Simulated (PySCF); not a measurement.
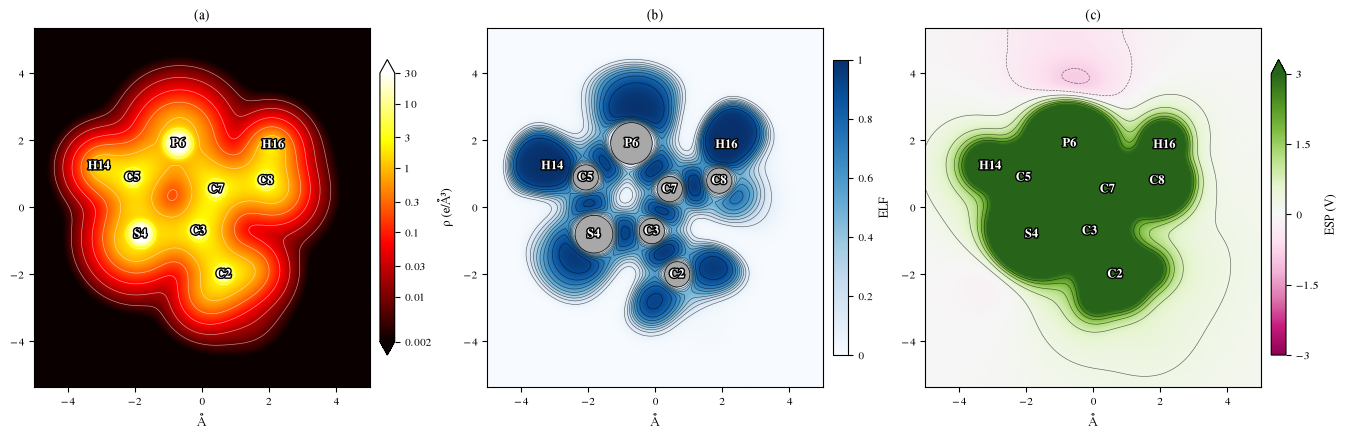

The picture shows: C6H9PS (SMILES CCc1scpc1C). (a) total electron density; (b) ELF; (c) electrostatic potential on the plane of atoms C2, C3 and C7. Grey discs cover the atomic cores in the ELF map.

Geometry: GFN2-xTB.

These are results of PySCF, wB97X-D/def2-SVPD, SCF density, gas phase, not measurements.

```xyz
17

C    -2.1959   -0.2245    0.2036
C    -1.1064   -0.3036   -0.8679
C     0.1138    0.4524   -0.4470
S     0.1480    2.1524   -0.7722
C     1.6707    2.4221   -0.0378
P     2.4821    1.0950    0.6496
C     1.1899   -0.0511    0.2152
C     1.3191   -1.5042    0.5683
H    -3.0714   -0.7898   -0.1063
H    -2.4892    0.8103    0.3651
H    -1.8364   -0.6294    1.1466
H    -0.8450   -1.3475   -1.0504
H    -1.4906    0.1200   -1.7982
H     2.0400    3.4321   -0.0505
H     0.4950   -1.8274    1.2027
H     2.2522   -1.6743    1.1004
H     1.3171   -2.1203   -0.3310
```

What do the fields say about this system?

Answer. The plane passes through C, S, P and H nuclei. C–C (1.36 Å): ρ is about 2.2 e/Å³ halfway; the ELF peaks at about 0.95 between the atoms, as expected for a covalent bond. C–P (1.70 Å): the density is about 1.3 e/Å³ at the midpoint; the ELF peaks at about 0.95 between the atoms (a covalent bond). C–S (1.71 Å): the density is about 1.5 e/Å³ at the midpoint; the ELF peaks at about 0.90 between the atoms (a covalent bond). C–H (1.08 Å): the density is about 2 e/Å³ at the midpoint; the ELF climbs to about 1 towards the hydrogen, as it does in any bond to H; an ordinary covalent bond to hydrogen. C–C (1.50 Å): ρ is about 1.7 e/Å³ halfway; the ELF peaks at about 0.95 between the atoms (localised, covalent bonding). The ELF also peaks beside S4 and P6, away from the bonds: lone-pair regions. Outside the dense part of the molecule the potential is most negative (−0.9 V) near P6.

The TDDFT wB97X-D/def2-SVPD run behind this (17 atoms in its input) took 82 s of wall time on one thread of Arm Neoverse V1, with a peak memory of 1.1 GiB. The host was shared with other jobs.
